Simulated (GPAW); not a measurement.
## 1T-VClI monolayer: simulated STM images

What would a tunnelling microscope show on 1T-VClI monolayer?

Method: GPAW, PAW setups; layer in a repeated cell with vacuum, relaxation of atoms and in-plane cell, in the first sound run; inputs show where later runs differ, in GPAW 26.7.0.

### Step 1. Set-up

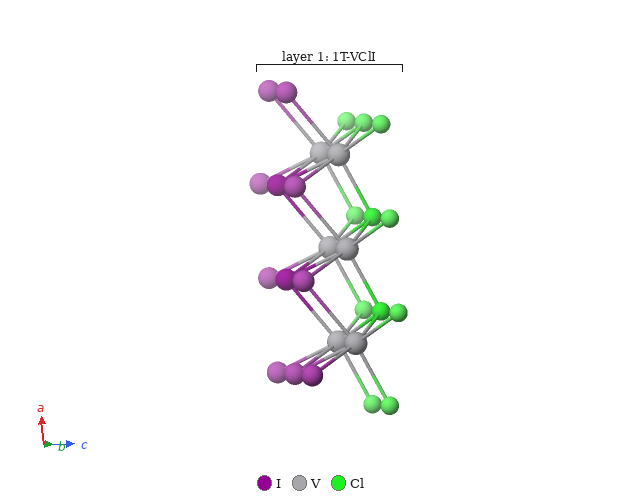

The cell as given, from the side, with the c axis across the page (iodine purple, vanadium grey, chlorine green). 2×1×1 cells are drawn. Some periodic images of atoms are drawn too.

The cell holds 3 atoms: 1 I, 1 V and 1 Cl. Cell: a = 3.783 Å, b = 3.783 Å, c = 21.056 Å, α = 90.0°, β = 90.0°, γ = 120.0°. Vacuum lies along c.

### Step 2. Relaxation

Forces are removed first; all later runs use this geometry.

run.py

```python
import json
import numpy as np
from ase import Atoms
from ase.filters import FrechetCellFilter
from ase.optimize import BFGS
from gpaw import GPAW, PW

slab = Atoms(
    ['I', 'V', 'Cl'],
    positions=[
        [1.89128, 1.09193, 9.00000],
        [0.00000, 0.00000, 10.85212],
        [-0.00000, 2.18387, 12.05557]],
    cell=[[3.78257, 0.0, 0.0], [-1.89128, 3.2758, 0.0], [0.0, 0.0, 21.0556]],
    pbc=[True, True, True],
    magmoms=[0.0, 1.0, 0.0])

slab.calc = GPAW(mode=PW(600), xc='PBE', kpts={'size': (9, 9, 1), 'gamma': True},
                 occupations={'name': 'fermi-dirac', 'width': 0.05}, nbands='160%',
                 convergence={'density': 1e-05}, maxiter=200,
                 symmetry={'tolerance': 1e-3}, txt='slab.txt')
result = {}
# The in-plane cell is free; stress needs a cell that repeats along all three vectors
path = []
opt = BFGS(FrechetCellFilter(slab, mask=[1, 1, 0, 0, 0, 1]), maxstep=0.2)
opt.attach(lambda: path.append((slab.get_potential_energy(), slab.positions.tolist(), slab.get_forces().tolist())))
result['relaxed'] = bool(opt.run(fmax=0.02, steps=45))
result['path'] = path
result['cell'] = slab.cell.tolist()
print('in-plane lattice', slab.cell.cellpar().round(4)[[0, 1, 5]])
energy = slab.get_potential_energy()
fermi = slab.calc.get_fermi_level()
v = slab.calc.get_electrostatic_potential().mean((0, 1)) - fermi
n = slab.calc.get_pseudo_density().mean((0, 1))
L = slab.cell[2, 2]
z = np.arange(len(v)) * L / len(v)
low, high = slab.positions[:, 2].min(), slab.positions[:, 2].max()
below, above = np.interp([low - 6.8, high + 6.8], z, v)
slopes = [np.interp(x, z, np.gradient(v, z)) for x in (low - 6.8, high + 6.8)]
eps = np.array([[slab.calc.get_eigenvalues(k, s) for k in range(len(slab.calc.get_ibz_k_points()))]
                for s in range(slab.calc.get_number_of_spins())]) - fermi
top, bottom = eps[eps < 0].max(), eps[eps > 0].min()
dipole = slab.get_dipole_moment()[2]
print(f'energy {energy:.4f} eV, Fermi level {fermi:.4f} eV, dipole {dipole:.5f} e A')
print(f'potential 6.8 A off the faces, from the Fermi level: lower {below:.4f} eV, upper {above:.4f} eV')
print(f'slope of the potential there: lower {slopes[0]:.5f}, upper {slopes[1]:.5f} eV/A')
print(f'nearest levels on the mesh: {top:.4f} and {bottom:.4f} eV')
print('magnetic moment', round(slab.get_magnetic_moment(), 3))
result.update(energy=energy, fermi=fermi, dipole=dipole, below=below, above=above, slopes=slopes, edges=[top, bottom],
              z=z.tolist(), v=v.tolist(), n=n.tolist(), positions=slab.positions.tolist(),
              forces=slab.get_forces(apply_constraint=False).tolist(), moments=slab.get_magnetic_moments().tolist())
json.dump(result, open('result.json', 'w'))
```

Command:

```console
$ OMP_NUM_THREADS=1 OPENBLAS_NUM_THREADS=1 python run.py
```

Log:

```text
Step          Energy          fmax
BFGS:    0      -14.053631        0.636169
BFGS:    1      -14.064906        0.536842
BFGS:    2      -14.104040        0.201328
BFGS:    3      -14.106223        0.223622
BFGS:    4      -14.112427        0.235563
BFGS:    5      -14.118160        0.194272
BFGS:    6      -14.121933        0.090079
BFGS:    7      -14.122757        0.037115
BFGS:    8      -14.122841        0.030320
BFGS:    9      -14.122863        0.026761
BFGS:   10      -14.122899        0.014076
in-plane lattice [  3.8998   3.8998 120.    ]
energy -14.1229 eV, Fermi level -1.1908 eV, dipole -0.05290 e A
potential 6.8 A off the faces, from the Fermi level: lower 3.8849 eV, upper 4.0422 eV
slope of the potential there: lower -0.03462, upper -0.03458 eV/A
nearest levels on the mesh: -0.5955 and 0.5669 eV
magnetic moment 3.0
```

The job ended after 9.1 min (1 thread of AMD EPYC 9R14 (Zen 4), shared host; peak memory 0.57 GiB).

Numbers from this step:

```yaml
dipole_along_the_normal: -0.05290 e·Å
levels_nearest_the_fermi_level_on_the_mesh: -0.5955, 0.5669 eV from the Fermi level
site_moments: -0.03817, 2.534, -0.006871 μB
sum_of_the_site_moments: 2.489 μB
```

Electrostatic potential energy of an electron (without an applied field's), less the Fermi level, planar mean against z:

```tsv
z (Å)	electrostatic potential energy of an electron (without an applied field's), less the Fermi level, planar mean (eV)
0	3.96
2	3.90
4	3.83
6	3.75
8	1.44
10	-4.15
12	-13.1
14	4.16
16	4.14
18	4.07
20	4.00
```

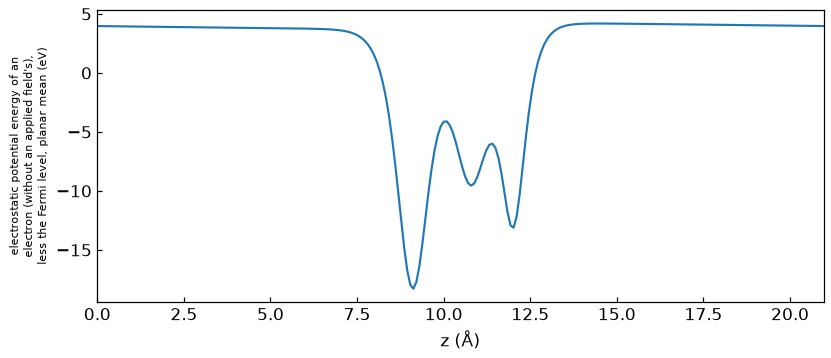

Electrostatic potential energy of an electron (without an applied field's), less the Fermi level, planar mean against z.

Pseudo valence density, planar mean against z:

```tsv
z (Å)	pseudo valence density, planar mean (e/Å³)
5	1.5e-5
6	2.9e-4
7	0.00567
8	0.104
9	0.171
10	0.291
11	0.940
12	0.366
13	0.0827
14	0.00294
15	1.1e-4
```

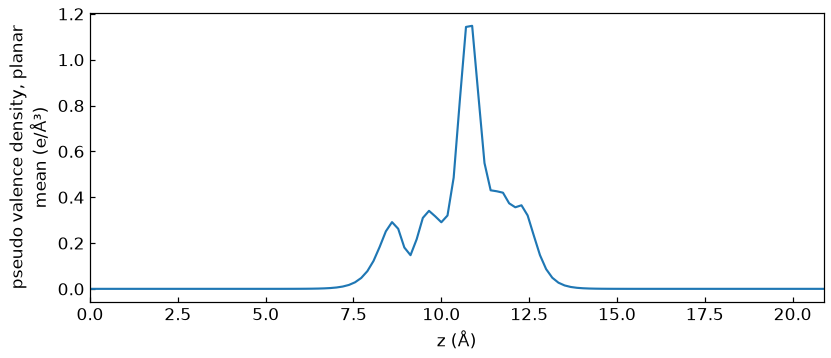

Pseudo valence density, planar mean, plotted against z.

Site moment by atom:

```tsv
atom	site moment (μB)
I1	-0.04
V2	2.53
Cl3	-0.01
```

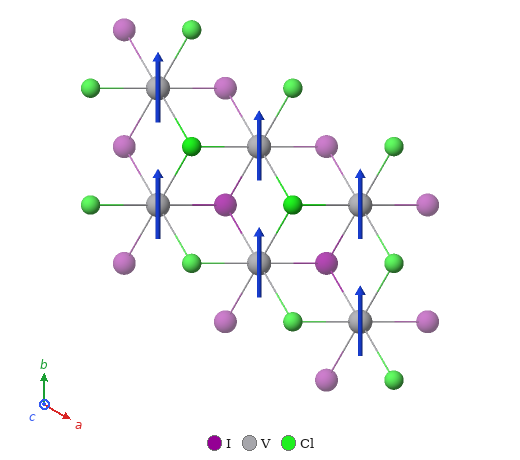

Site moment as arrows, the longest 2.53 μB. Up and down stand for the sign. Arrows give size and sign along the axis of quantisation, drawn up and down the page. 2×1×1 cells are drawn. Some periodic images of atoms are drawn too.

The relaxation lowered the energy of the cell by 0.0693 eV (energies extrapolated to zero smearing; the optimiser's log prints free energies). The largest force left on a free atom is 0.014 eV/Å.

### Step 3. Plane waves, PBE

With the geometry fixed, the planar mean of the potential gives the vacuum level on each side.

This step: GPAW, PAW setups; slab in vacuum (GPAW 26.7.0).

The cell differs from the one that the last finished run ended in (c 21.056 → 20.908 Å).

run.py

```python
import json
import numpy as np
from ase import Atoms
from ase.dft.stm import STM
from gpaw import GPAW, PW

slab = Atoms(
    ['I', 'V', 'Cl'],
    positions=[
        [1.94992, 1.12578, 9.00000],
        [-0.00000, 0.00000, 10.68191],
        [-0.00000, 2.25158, 11.90836]],
    cell=[[3.89984, -0.0, 0.0], [-1.94992, 3.37736, 0.0], [0.0, 0.0, 20.9084]],
    pbc=[True, True, False],
    magmoms=[0.0, 1.0, 0.0])

slab.calc = GPAW(mode=PW(400), xc='PBE', kpts={'size': (9, 9, 1), 'gamma': True},
                 occupations={'name': 'fermi-dirac', 'width': 0.05}, nbands='160%',
                 convergence={'density': 1e-05}, maxiter=200,
                 poissonsolver={'dipolelayer': 'xy'},
                 symmetry={'tolerance': 1e-3}, txt='slab.txt')
result = {}
energy = slab.get_potential_energy()
fermi = slab.calc.get_fermi_level()
v = slab.calc.get_electrostatic_potential().mean((0, 1)) - fermi
n = slab.calc.get_pseudo_density().mean((0, 1))
L = slab.cell[2, 2]
z = np.arange(len(v)) * L / len(v)
low, high = slab.positions[:, 2].min(), slab.positions[:, 2].max()
below, above = np.interp([low - 6.8, high + 6.8], z, v)
slopes = [np.interp(x, z, np.gradient(v, z)) for x in (low - 6.8, high + 6.8)]
eps = np.array([[slab.calc.get_eigenvalues(k, s) for k in range(len(slab.calc.get_ibz_k_points()))]
                for s in range(slab.calc.get_number_of_spins())]) - fermi
top, bottom = eps[eps < 0].max(), eps[eps > 0].min()
dipole = slab.get_dipole_moment()[2]
print(f'energy {energy:.4f} eV, Fermi level {fermi:.4f} eV, dipole {dipole:.5f} e A')
print(f'potential 6.8 A off the faces, from the Fermi level: lower {below:.4f} eV, upper {above:.4f} eV')
print(f'slope of the potential there: lower {slopes[0]:.5f}, upper {slopes[1]:.5f} eV/A')
print(f'nearest levels on the mesh: {top:.4f} and {bottom:.4f} eV')
print('magnetic moment', round(slab.get_magnetic_moment(), 3))
result.update(energy=energy, fermi=fermi, dipole=dipole, below=below, above=above, slopes=slopes, edges=[top, bottom],
              z=z.tolist(), v=v.tolist(), n=n.tolist(), positions=slab.positions.tolist(),
              forces=slab.get_forces(apply_constraint=False).tolist(), moments=slab.get_magnetic_moments().tolist())

# Images need the states of the whole zone, up to time reversal
slab.calc = slab.calc.fixed_density(symmetry={'point_group': False}, txt='states.txt', nbands='220%',
                                    convergence={'bands': 'CBM+0.8'})
stm = STM(slab)
result['stm'] = []
for bias in [-0.5, 0.5]:
    height = high + 4.0
    current = stm.get_averaged_current(bias, height)
    x, y, h = stm.scan(bias, current)
    i, f = divmod(height / L * stm.ldos.shape[2], 1)
    I = abs((1 - f) * stm.ldos[:, :, int(i)] + f * stm.ldos[:, :, int(i) + 1])
    print(f'bias {bias} V: mean current at 4.0 A {current:.4e}, corrugation {np.ptp(h):.4f} A')
    result['stm'].append(dict(bias=bias, current=current, h=(h - high).tolist(), I=I.tolist()))
json.dump(result, open('result.json', 'w'))
```

Log:

```text
energy -14.0717 eV, Fermi level -1.1762 eV, dipole -0.04145 e A
potential 6.8 A off the faces, from the Fermi level: lower 3.6853 eV, upper 4.2561 eV
slope of the potential there: lower -0.00004, upper 0.00002 eV/A
nearest levels on the mesh: -0.5946 and 0.5661 eV
magnetic moment 3.0
bias -0.5 V: mean current at 4.0 A 0.0000e+00, corrugation 0.0000 A
bias 0.5 V: mean current at 4.0 A 0.0000e+00, corrugation 0.0000 A
```

The job ended after 2.2 min (1 thread; peak memory 0.56 GiB).

Numbers from this step:

| Property | Result |
| --- | --- |
| dipole along the normal | -0.04145 e·Å |
| levels nearest the Fermi level on the mesh | -0.5946, 0.5661 eV from the Fermi level |
| upper work function | 4.256 eV |
| lower work function | 3.685 eV |
| site moments | -0.03806, 2.532, -0.006922 μB |
| upper ionisation energy | 4.851 eV |
| sum of the site moments | 2.487 μB |

Electrostatic potential energy of an electron (without an applied field's), less the Fermi level, planar mean against z:

```tsv
z (Å)	electrostatic potential energy of an electron (without an applied field's), less the Fermi level, planar mean (eV)
0	3.97
1	3.69
2	3.69
3	3.69
4	3.69
5	3.68
6	3.68
7	3.52
8	0.630
9	-18.1
10	-4.20
11	-7.64
12	-12.0
13	3.32
14	4.22
15	4.25
16	4.26
17	4.26
18	4.26
19	4.26
20	4.26
```

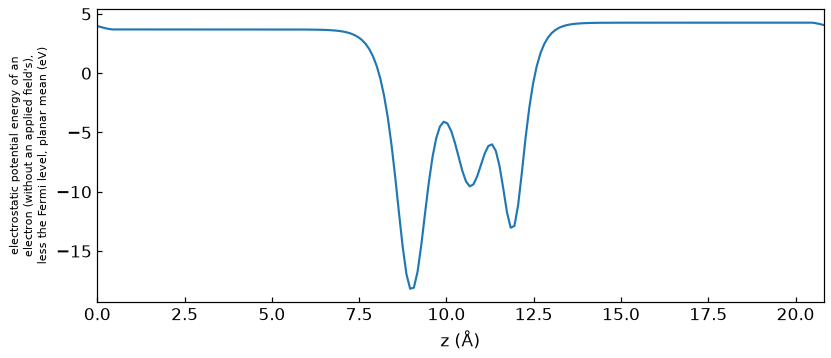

Electrostatic potential energy of an electron (without an applied field's), less the Fermi level, planar mean against z.

Pseudo valence density, planar mean against z:

```tsv
z (Å)	pseudo valence density, planar mean (e/Å³)
5	2.2e-5
6	4.1e-4
7	0.00796
8	0.136
9	0.157
10	0.303
11	0.761
12	0.357
13	0.0588
14	0.00211
15	7.9e-5
```

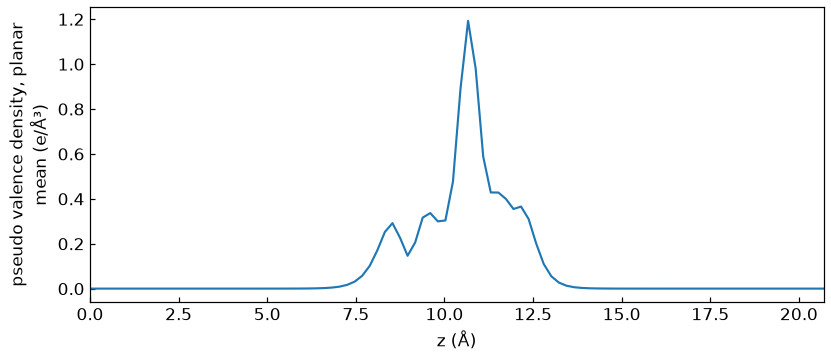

Pseudo valence density, planar mean, plotted against z.

The layer is gapped, so the Fermi level lies somewhere inside the gap, set by smearing and numerics, and these work functions are no property of the material; the band edges below the vacuum level are. The potential is flat to 3.9e-5 eV/Å where it is read, so the vacuum is wide enough. At -0.5 and 0.5 V the search found no usable constant-current contour near the set height, since the window lies inside the gap and carries no current, so the printed corrugation is no image; it is left out.

### Step 4. A changed run

One more run, with changed settings.

Edit run.py of step 3 so:

```diff
@@ -3,3 +3,2 @@
 from ase import Atoms
-from ase.dft.stm import STM
 from gpaw import GPAW, PW
@@ -17,4 +16,4 @@
 slab.calc = GPAW(mode=PW(400), xc='PBE', kpts={'size': (9, 9, 1), 'gamma': True},
-                 occupations={'name': 'fermi-dirac', 'width': 0.05}, nbands='160%',
-                 convergence={'density': 1e-05}, maxiter=200,
+                 occupations={'name': 'fermi-dirac', 'width': 2.0}, nbands='160%',
+                 convergence={'density': 1e-05}, maxiter=50,
                  poissonsolver={'dipolelayer': 'xy'},
@@ -43,16 +42,2 @@
               forces=slab.get_forces(apply_constraint=False).tolist(), moments=slab.get_magnetic_moments().tolist())
-
-# Images need the states of the whole zone, up to time reversal
-slab.calc = slab.calc.fixed_density(symmetry={'point_group': False}, txt='states.txt', nbands='220%',
-                                    convergence={'bands': 'CBM+0.8'})
-stm = STM(slab)
-result['stm'] = []
-for bias in [-0.5, 0.5]:
-    height = high + 4.0
-    current = stm.get_averaged_current(bias, height)
-    x, y, h = stm.scan(bias, current)
-    i, f = divmod(height / L * stm.ldos.shape[2], 1)
-    I = abs((1 - f) * stm.ldos[:, :, int(i)] + f * stm.ldos[:, :, int(i) + 1])
-    print(f'bias {bias} V: mean current at 4.0 A {current:.4e}, corrugation {np.ptp(h):.4f} A')
-    result['stm'].append(dict(bias=bias, current=current, h=(h - high).tolist(), I=I.tolist()))
 json.dump(result, open('result.json', 'w'))
```

Log:

```text
energy -14.9248 eV, Fermi level -3.1925 eV, dipole 0.00776 e A
potential 6.8 A off the faces, from the Fermi level: lower 7.1000 eV, upper 7.0273 eV
slope of the potential there: lower -0.10115, upper 0.05745 eV/A
nearest levels on the mesh: -2.5698 and 0.1998 eV
magnetic moment -0.0
```

Elapsed: 88 s, on 1 thread; peak memory 0.27 GiB.

The run finished. A setting was moved off its sound value on purpose, so it serves as a test and not as the result.

The fault put into the input: a smearing of electronvolts (width = 2.0).

The two runs compared:

```tsv
quantity	this run	sound run	difference
dipole along the normal (e·Å)	0.0077619	-0.041451	0.0492
sum of the site moments (μB)	1.626e-6	2.4868	-2.49
```

The two runs differ clearly in the sum of the site moments: 1.6e-6 μB against 2.49 μB.

### Step 5. What came out

| Item | Value |
| --- | --- |
| work function, upper and lower face (Fermi level placed in the gap by the smearing) | 4.256 and 3.685 eV |
| ionisation energy from the upper face (highest filled level on the mesh) | 4.85 eV |
| electron affinity from the upper face (lowest empty Kohn-Sham level on the mesh) | 3.69 eV |
| dipole along the normal | -0.0415 e Å |

What this shows: With plane waves and PBE the ionisation energy from the upper face is 4.85 eV and the Kohn-Sham electron affinity 3.69 eV. The two faces differ by 0.57 eV, the step that the slab's dipole makes (e p/(ε0 A) gives 0.57 eV), so the dipole layer is needed. The levels nearest the Fermi level on the mesh lie 1.16 eV apart, so the slab is gapped there: the smearing puts the Fermi level inside the gap, and from either face the ionisation energy is the work function plus 0.59 eV. Both are Kohn-Sham levels on the mesh, and semilocal gaps are too small, so the affinity tends to come out too large and the ionisation energy too small. The starting lattice was a guess from atomic radii; the relaxation moved it by 3 %. With elements this heavy, spin-orbit coupling can move band edges by tenths of an eV. The relaxation of atoms and cell ran in a fully periodic cell without the dipole layer, so the atoms of this polar layer felt a small spurious field. One magnetic start was tried; another order may lie lower. The layer's cell and atoms come from the relaxation; spin-orbit coupling and temperature are left out.

[Logs are printed without paths, hosts, clocks, repeated set-up lines and the standing remarks that a program may print on its own settings, such as how far it seeks lower states.]

[Hosts, paths, dates, database ids (printed as entryN), source tags and the programs' standing remarks are cut or masked in the printed files.]
